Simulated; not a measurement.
# Simulated STM of Al(331), part 2 of 3

What would an STM show on Al(331) at several biases?

Plane-wave DFT, PBE, built-in PAW (the session's first sound run).

So far, work function, upper face (eV): step 2 (relaxation) 3.99.

## (3) Band densities for the images

This step: plane-wave DFT, PBE, built-in PAW; Tersoff-Hamann images.

In the Tersoff-Hamann model the current follows the density of the states between the Fermi level and the bias, at the tip's place. That density is a faint tail, so the mesh is dense, empty bands are added and converged tightly, and narrow windows give the spectrum.

The input, input.yaml:

```yaml
crystal:
  lattice:
    - [2.86378246, 0.0, 0.0]
    - [-1.43189123, 6.24146918, 0.0]
    - [0.0, 0.0, 25.3622034996]
  atoms:
    - { symbol: Al, position: [0.05263158, 0.10526316, 0.3351443813] }
    - { symbol: Al, position: [0.736842105, 0.47368421, 0.3717789632] }
    - { symbol: Al, position: [0.42105263, 0.84210526, 0.4084135452] }
    - { symbol: Al, position: [0.1053890656, 0.2107349005, 0.4445394117] }
    - { symbol: Al, position: [0.7920692484, 0.5807036616, 0.4830027485] }
    - { symbol: Al, position: [0.4738909348, 0.9478266418, 0.5177442602] }
    - { symbol: Al, position: [0.1612627014, 0.3191063316, 0.5541071184] }
    - { symbol: Al, position: [0.846600667, 0.6901468269, 0.5955908511] }
    - { symbol: Al, position: [0.5283537488, 0.052044102, 0.6269401373] }
    - { symbol: Al, position: [0.2066893053, 0.4084711291, 0.6616087294] }
kpoints:
  mp_grid: { grid: [22, 10, 1] }
hamiltonian:
  xc: pbe
scf:
  occupations: { method: fermi_dirac, width: 0.05 }
  convergence: { dr2_threshold: 1.0e-09 }
  n_extra_bands: 22
efield:
  axis: 3
  dipole_correction: true
  ramp_position: 0.97
  ramp_width: 0.06
output:
  band_densities:
    - { e_range: [-0.3, 0] }
    - { e_range: [-1.0, 0] }
    - { e_range: [-2.0, 0] }
    - { e_range: [0, 0.3] }
    - { e_range: [0, 1.0] }
    - { e_range: [0, 2.0] }
    - { e_range: [-2.0, -1.8] }
    - { e_range: [-1.8, -1.6] }
    - { e_range: [-1.6, -1.4] }
    - { e_range: [-1.4, -1.2] }
    - { e_range: [-1.2, -1.0] }
    - { e_range: [-1.0, -0.8] }
    - { e_range: [-0.8, -0.6] }
    - { e_range: [-0.6, -0.4] }
    - { e_range: [-0.4, -0.2] }
    - { e_range: [-0.2, 0.0] }
    - { e_range: [0.0, 0.2] }
    - { e_range: [0.2, 0.4] }
    - { e_range: [0.4, 0.6] }
    - { e_range: [0.6, 0.8] }
    - { e_range: [0.8, 1.0] }
    - { e_range: [1.0, 1.2] }
    - { e_range: [1.2, 1.4] }
    - { e_range: [1.4, 1.6] }
    - { e_range: [1.6, 1.8] }
    - { e_range: [1.8, 2.0] }
  band_residual_tolerance: 0.0001
  dos: { projected: true, e_range: [-5, 4] }
  write_potential: true
  write_density: true
  volumetric_format: npy
```

Started as:

```bash
> dft run input.yaml --threads 2 --pin off --max-ram 3072MiB --backend cpu --events-out ev --progress --plain --runs-dir out
```

Numbers of over 12 decimals in the logs are rounded to 6 here.

The log of the run:

```text
[...]
Crystal: 10 atoms, lattice volume = 453.329 Å³
Basis set: ecut = 420 eV, 8849 PW (Γ)
Bands: 37, of which v1, the nominal top of the filled ones, is band 15 counted from 1 (14 counted from 0)
Symmetry: 1 space group operations
[...]
k-points: 112 of 220 (time reversal used)
[...]
SCF iter   1: F=—  HF=-5372.848672 eV  |F-HF|=—  |Δ(HF+E_count)|=         —  Δρ=1.22e-3  dr2=4.25e-2  ethr=1.77e-3  p=-0.003 e·Å  D=-1.12e-3 V/Å  ΔV_dip=0.03 eV  dr2_dipole=2.09e-3  V_vac-E_F(+/−)=3.99/3.96 eV  ⟨swp⟩=8.4  Hψ=24306  notcnv=0  defer=891
[...]
SCF iter   7: F=-5372.846777 eV  HF=-5372.846777 eV  |F-HF|=5.26e-10  |Δ(HF+E_count)|=   1.59e-8  Δρ=3.02e-7  dr2=9.14e-10  ethr=3.33e-12  p=0.002 e·Å  D=7.27e-4 V/Å  ΔV_dip=-0.02 eV  dr2_dipole=1.79e-11  V_vac-E_F(+/−)=3.99/4.01 eV  ⟨swp⟩=24.8  Hψ=38528  notcnv=0
SCF 1 converged in 7 iterations: F = -5372.846777 eV  dr2 = 9.14e-10
[...]
WARN: The output density's exchange-correlation potential varies sharply where the density is thin. Do not read a vacuum level from v_tot or v_xc, or from such a field of the output density. On a cell that repeats whose density bears no net charge and no dipole along the vacuum's axis use v_es (v_loc + v_h of the components); under efield.dipole_correction with no amplitude use v_es + v_field, which holds any externa [...]
SCF converged after 7 iterations
Free energy (F): -5372.846777 eV
[...]
Internal energy: -5372.813266 eV  (E = F + TS)
E sigma→0 (E₀):  -5372.830021 eV
Entropy (-TS):   -0.033512 eV (-3.351 meV/atom)
Fermi energy:    0.410365 eV
Dipole field:    D = 0.000731 V/Å  (p = 0.001831 e·Å, saw-weighted, corrected)
Work function:   Φ+ = 3.9890 eV   Φ− = 4.0076 eV
[...]
--- Band table (eV; the first three rows and the last of 112) ---
  k-point 0: bands = [... 11 lower, -1.6926, -1.6429, -0.6020, 0.9310, 1.0089, 1.6921, 3.4110, 3.4474, ... 18 higher]
  k-point 1: bands = [... 11 lower, -2.1416, -1.2327, -0.4944, 0.5689, 1.2598, 1.9008, 2.9847, 3.0865, ... 18 higher]
  k-point 2: bands = [... 11 lower, -2.0755, -1.0498, -0.2594, 0.4264, 1.2576, 1.8301, 2.2927, 2.5946, ... 18 higher]
  k-point 111: bands = [... 11 lower, -1.2283, -0.5405, -0.5370, -0.2250, -0.2160, 0.5788, 0.8309, 1.0169, ... 18 higher]
--- Band densities, each state counted as filled ---
  window                                       electrons  max residual (eV)  cut levels
  e_range: [-0.3, 0]                            1.309091             9.6e-6           0
  e_range: [-1, 0]                              4.290909             9.6e-6           0
  e_range: [-2, 0]                              8.345455             9.6e-6           0
  e_range: [0, 0.3]                             1.500000             4.4e-5           0
  e_range: [0, 1]                               5.027273             4.9e-5           0
  e_range: [0, 2]                               9.672727             4.9e-5           0
  e_range: [-2, -1.8]                           0.927273             5.0e-6           0
  e_range: [-1.8, -1.6]                         0.763636             6.7e-6           0
  e_range: [-1.6, -1.4]                         0.763636             6.0e-6           0
  e_range: [-1.4, -1.2]                         0.809091             6.3e-6           0
  e_range: [-1.2, -1]                           0.790909             5.8e-6           0
  e_range: [-1, -0.8]                           0.754545             5.9e-6           0
  e_range: [-0.8, -0.6]                         0.745455             6.6e-6           0
  e_range: [-0.6, -0.4]                         0.972727             6.6e-6           0
  e_range: [-0.4, -0.2]                         0.909091             6.7e-6           0
  e_range: [-0.2, 0]                            0.909091             9.6e-6           0
  e_range: [0, 0.2]                             0.809091             4.4e-5           0
  e_range: [0.2, 0.4]                           1.090909             4.1e-5           0
  e_range: [0.4, 0.6]                           1.118182             4.9e-5           0
  e_range: [0.6, 0.8]                           0.936364             3.5e-5           0
  e_range: [0.8, 1]                             1.072727             3.4e-5           0
  e_range: [1, 1.2]                             0.927273             3.5e-5           0
  e_range: [1.2, 1.4]                           0.881818             3.3e-5           0
  e_range: [1.4, 1.6]                           0.909091             3.5e-5           0
  e_range: [1.6, 1.8]                           0.927273             3.4e-5           0
  e_range: [1.8, 2]                             1.000000             3.4e-5           0
```

It took 80 s on 2 threads of Intel Xeon 6975P-C (Granite Rapids), shared host; peak memory 2.2 GiB.

Numbers from this step:

```
energy at zero smearing   : -5372.8300 eV
work function, upper face : 3.989 eV
dipole along the normal   : 0.001831 e·Å
decay constant at -0.3 V  : 1.175 Å⁻¹
decay constant at -1 V    : 1.163 Å⁻¹
decay constant at -2 V    : 1.193 Å⁻¹
decay constant at +0.3 V  : 1.089 Å⁻¹
decay constant at +1 V    : 1.004 Å⁻¹
decay constant at +2 V    : 0.9120 Å⁻¹
```

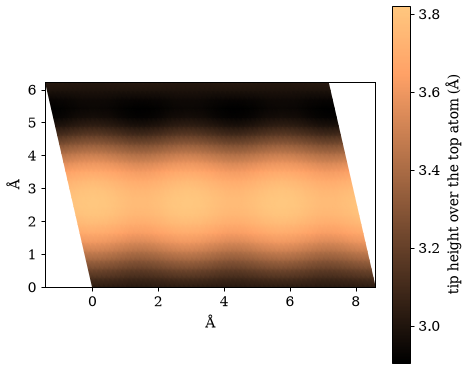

Tip height over the top atom over a1 and a2. Constant current at the density 1.843e-04 e/Å^3, sample bias +1 V. The cell is repeated, with its origin at the lower left corner.

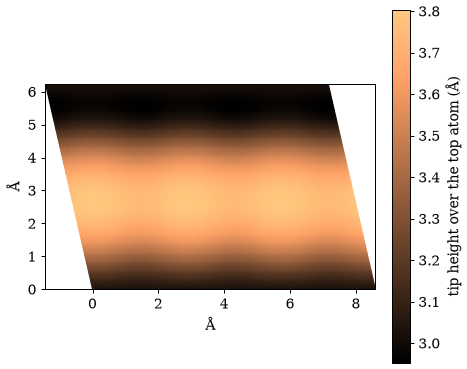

Tip height over the top atom over a1 and a2. Constant current at the density 4.792e-04 e/Å^3, sample bias +2 V. The cell is repeated, with its origin at the lower left corner.

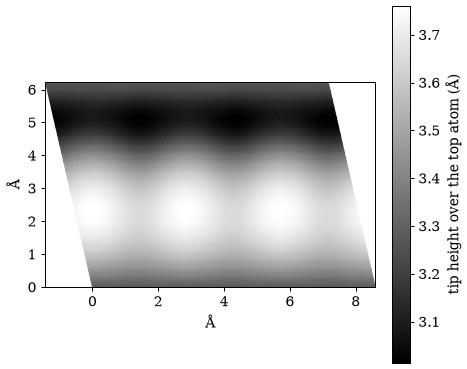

Tip height over the top atom over a1 and a2. Constant current at the density 1.741e-05 e/Å^3, sample bias -0.3 V. The cell is repeated, with its origin at the lower left corner.

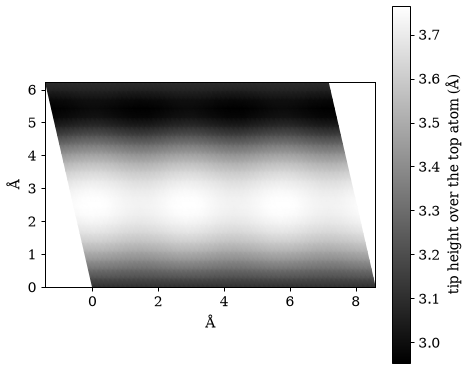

Tip height over the top atom over a1 and a2. Constant current at the density 1.065e-04 e/Å^3, sample bias -2 V. The cell is repeated, with its origin at the lower left corner.

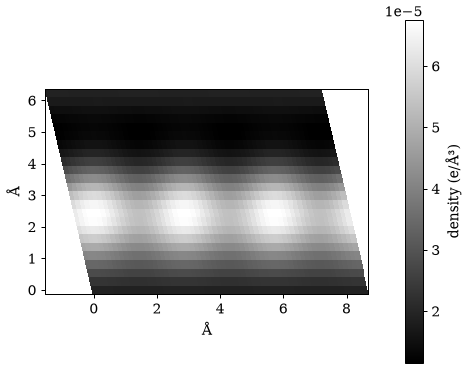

Density over a1 and a2. Constant height 3.5 Å over the top atom, sample bias +0.3 V. The cell is repeated, with its origin at the lower left corner.

The local density of states 4 A over the top atom by energy, zero at the Fermi level; values in e/(Å³ eV):

| energy (eV) | mean over the cell | over Al (atom 10) |
| --- | --- | --- |
| -1.90 | 9.1e-6 | 1.9e-5 |
| -1.70 | 1.0e-5 | 2.0e-5 |
| -1.50 | 1.2e-5 | 2.4e-5 |
| -1.30 | 1.5e-5 | 3.1e-5 |
| -1.10 | 1.3e-5 | 2.6e-5 |
| -0.90 | 1.8e-5 | 3.5e-5 |
| -0.70 | 1.4e-5 | 2.4e-5 |
| -0.50 | 2.9e-5 | 4.6e-5 |
| -0.30 | 2.1e-5 | 3.5e-5 |
| -0.10 | 1.9e-5 | 3.3e-5 |
| 0.10 | 3.1e-5 | 5.3e-5 |
| 0.30 | 5.7e-5 | 1.1e-4 |
| 0.50 | 7.6e-5 | 1.5e-4 |
| 0.70 | 5.5e-5 | 1.0e-4 |
| 0.90 | 1.2e-4 | 2.1e-4 |
| 1.10 | 1.2e-4 | 2.0e-4 |
| 1.30 | 7.8e-5 | 1.4e-4 |
| 1.50 | 1.1e-4 | 1.8e-4 |
| 1.70 | 1.4e-4 | 2.4e-4 |
| 1.90 | 1.8e-4 | 2.3e-4 |

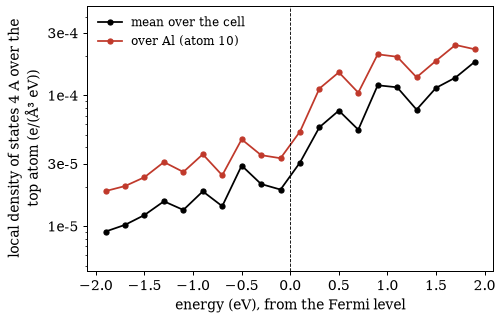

Local density of states 4 A over the top atom, plotted against energy.

States from 0 to 2 eV. The planar mean of the window's density by height over the top atom:

```csv
height over the top atom (Å),planar mean of the window's density (e/Å³)
1.50,0.0159
1.75,0.0107
2.00,0.00698
2.25,0.00451
2.50,0.00289
2.75,0.00185
3.00,0.00118
3.25,7.5e-4
3.50,4.8e-4
3.75,3.0e-4
4.00,1.9e-4
4.25,1.2e-4
4.50,7.7e-5
4.75,4.9e-5
5.00,3.1e-5
5.25,2.0e-5
5.50,1.2e-5
5.75,8.0e-6
6.00,5.1e-6
6.25,3.3e-6
6.50,2.1e-6
6.75,1.4e-6
7.00,9.3e-7
```

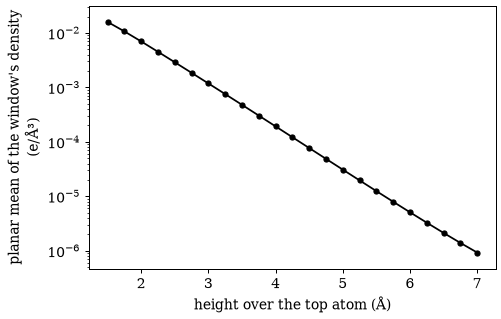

Planar mean of the window's density, plotted against height over the top atom.

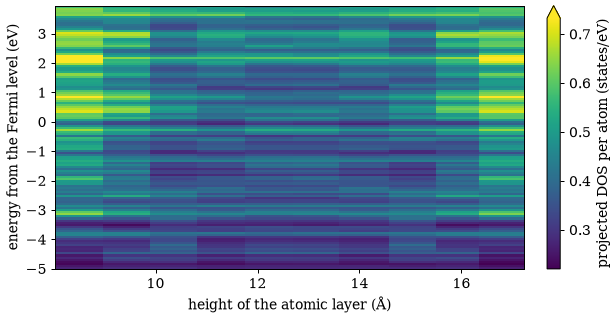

Projected DOS per atom over height of the atomic layer and energy from the Fermi level. Layers: Al Al Al Al Al Al Al Al Al Al from below.

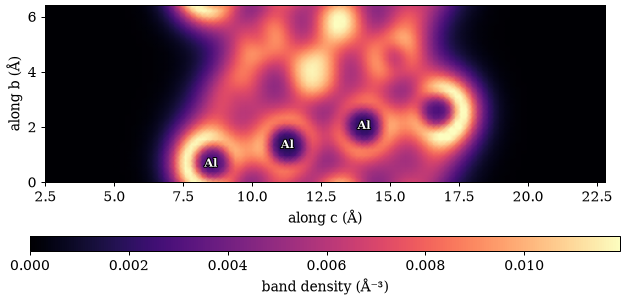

Band density in the cb plane at fractional x = 0.105, with atoms of Al within 0.2 Å of it. The far vacuum is left out of the map.

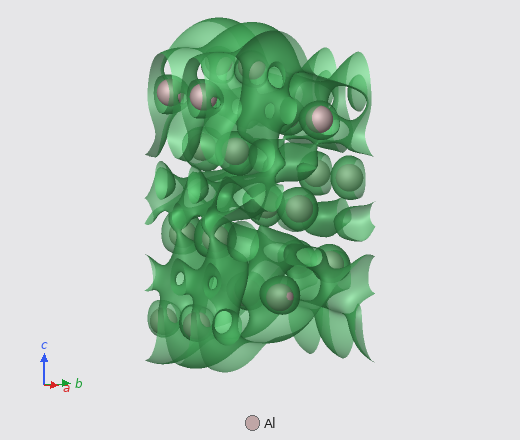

Surface of band density = 0.0065 Å⁻³, which holds about 70 % of the integral of its size. 2×1×1 cells are drawn.

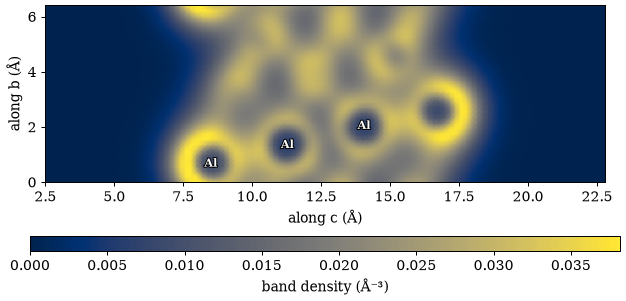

Band density in the cb plane at fractional x = 0.105, with atoms of Al within 0.2 Å of it. The far vacuum is left out of the map.

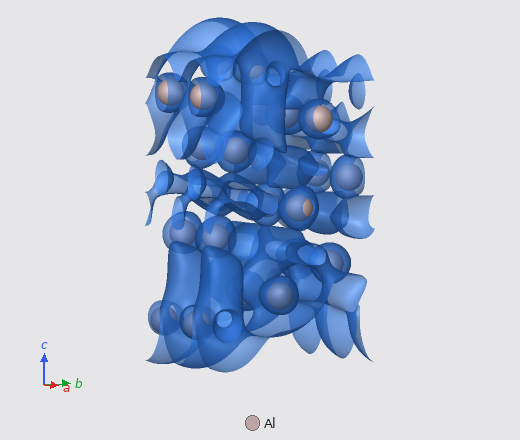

Surface of band density = 0.021 Å⁻³, which holds about 70 % of the integral of its size. 2×1×1 cells are drawn.

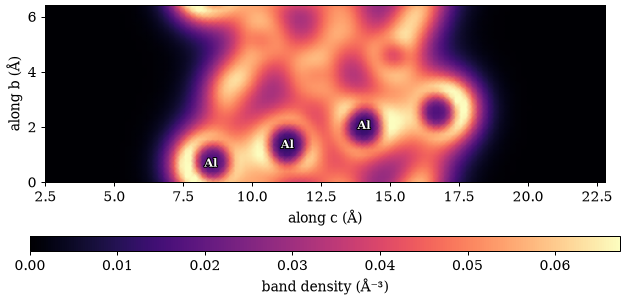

Band density in the cb plane at fractional x = 0.105, with atoms of Al within 0.2 Å of it. The far vacuum is left out of the map.

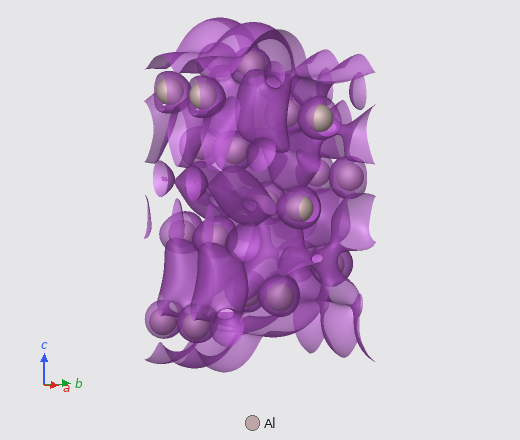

Surface of band density = 0.043 Å⁻³, which holds about 70 % of the integral of its size. 2×1×1 cells are drawn.

By hand: a state at energy E under a flat barrier decays with κ = 0.512 √(barrier in eV) Å⁻¹. For the window at +0.3 V the mean barrier is 3.99 − (+0.15) = 3.84 eV, so κ = 1.00 Å⁻¹ for states at the zone centre; the fit gives 1.09 Å⁻¹. It is larger, as for states with momentum along the surface, which decay faster.

Over the biases and setpoints the corrugation runs from 0.74 to 0.92 Å.

## (4) Another functional: hamiltonian.xc = "r2scan"

This step: plane-wave DFT, r2SCAN, built-in PAW; Tersoff-Hamann images, but for the change named below.

The geometry is kept and the functional is r2SCAN; other changes against the main runs: but for the change named below files and cutoff 420 → 500.

input.yaml, the sections that differ from step 3:

```yaml
hamiltonian:
  xc: r2scan
output:
  band_densities: [{ e_range: [-1.0, 0] }, { e_range: [0, 1.0] }]
  write_potential: true
  write_density: true
  volumetric_format: npy
# crystal, kpoints, scf, efield: as in step 3
```

The log of the run:

```text
[...]
Crystal: 10 atoms, lattice volume = 453.329 Å³
Basis set: ecut = 500 eV, 11519 PW (Γ), exchange–correlation on 96×192×768 points (64 copies of the dense FFT grid, shifted against one another)
Bands: 37, of which v1, the nominal top of the filled ones, is band 15 counted from 1 (14 counted from 0)
Symmetry: 1 space group operations
[...]
k-points: 112 of 220 (time reversal used)
[...]
SCF iter   1: F=—  HF=-5401.519138 eV  |F-HF|=—  |Δ(HF+E_count)|=         —  Δρ=2.37e-3  dr2=5.90e-2  dr2_τ=3.49e-2  ethr=1.77e-3  p=-0.003 e·Å  D=-1.12e-3 V/Å  ΔV_dip=0.03 eV  dr2_dipole=1.59e-3  V_vac-E_F(+/−)=3.94/3.91 eV  ⟨swp⟩=8.2  Hψ=24484  notcnv=0  defer=900
[...]
SCF iter   8: F=-5401.583426 eV  HF=-5401.583426 eV  |F-HF|=1.46e-10  |Δ(HF+E_count)|=   2.20e-9  Δρ=1.53e-7  dr2=1.83e-10  dr2_τ=1.08e-12  ethr=3.33e-12  p=0.002 e·Å  D=9.31e-4 V/Å  ΔV_dip=-0.02 eV  dr2_dipole=7.23e-15  V_vac-E_F(+/−)=4.01/4.03 eV  ⟨swp⟩=20.9  Hψ=29781  notcnv=0
SCF 1 converged in 8 iterations: F = -5401.583426 eV  dr2 = 1.83e-10
[...]
SCF converged after 8 iterations
Free energy (F): -5401.583426 eV
[...]
Internal energy: -5401.553485 eV  (E = F + TS)
E sigma→0 (E₀):  -5401.568455 eV
Entropy (-TS):   -0.029942 eV (-2.994 meV/atom)
Fermi energy:    0.413355 eV
Dipole field:    D = 0.000931 V/Å  (p = 0.002332 e·Å, saw-weighted, corrected)
Work function:   Φ+ = 4.0100 eV   Φ− = 4.0336 eV
[...]
--- Band table (eV; the first three rows and the last of 112) ---
  k-point 0: bands = [... 11 lower, -1.8941, -1.8248, -0.6946, 0.9459, 1.0293, 1.7678, 3.6379, 3.6667, ... 18 higher]
  k-point 1: bands = [... 11 lower, -2.3620, -1.3985, -0.5815, 0.5695, 1.2863, 1.9836, 3.1689, 3.2762, ... 18 higher]
  k-point 2: bands = [... 11 lower, -2.2654, -1.1973, -0.3364, 0.4130, 1.2651, 1.9654, 2.3908, 2.7612, ... 18 higher]
  k-point 111: bands = [... 11 lower, -1.3619, -0.5360, -0.5155, -0.2689, -0.2574, 0.6193, 0.8457, 1.0829, ... 18 higher]
--- Band densities, each state counted as filled ---
  window                                       electrons  max residual (eV)  cut levels
  e_range: [-1, 0]                              4.018182             9.9e-6           0
  e_range: [0, 1]                               4.772727             4.8e-4           0
```

Wall time 1.9 min (2 threads); peak memory 2.7 GiB; 3.7 min of CPU time.

This step gave:

| Property | Result |
| --- | --- |
| energy at zero smearing | -5401.5685 eV |
| work function, upper face | 4.010 eV |
| work function, lower face | 4.034 eV |
| dipole along the normal | 0.002332 e·Å |
| decay constant at -1 V | 1.197 Å⁻¹ |
| decay constant at +1 V | 1.048 Å⁻¹ |
| step between the vacuum levels | -0.02360 eV |

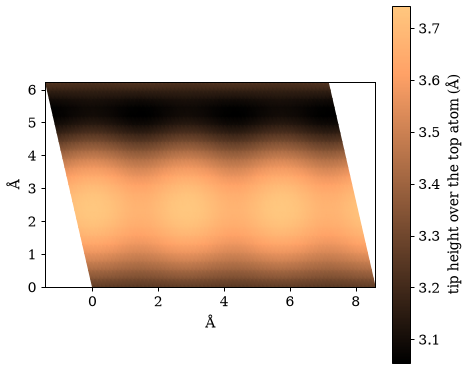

Tip height over the top atom over a1 and a2. Constant current at the density 5.219e-05 e/Å^3, sample bias -1 V. The cell is repeated, with its origin at the lower left corner.

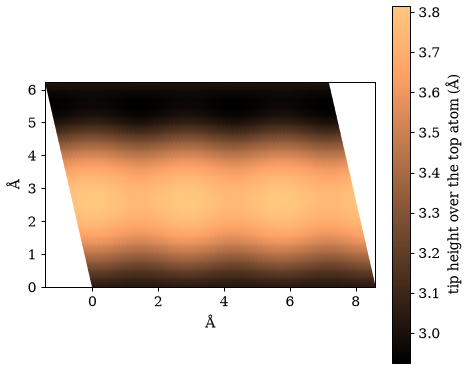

Tip height over the top atom over a1 and a2. Constant current at the density 1.581e-04 e/Å^3, sample bias +1 V. The cell is repeated, with its origin at the lower left corner.

The work function comes to 4.01 eV, +0.02 eV from the first level.

(Part 2 of 3 ends here.)

[Logs are printed without paths, hosts, clocks, repeated set-up lines and the standing remarks that a program may print on its own settings, such as how far it seeks lower states.]

[Hosts, paths, dates, database ids (printed as entryN), source tags and the programs' standing remarks are cut or masked in the printed files.]
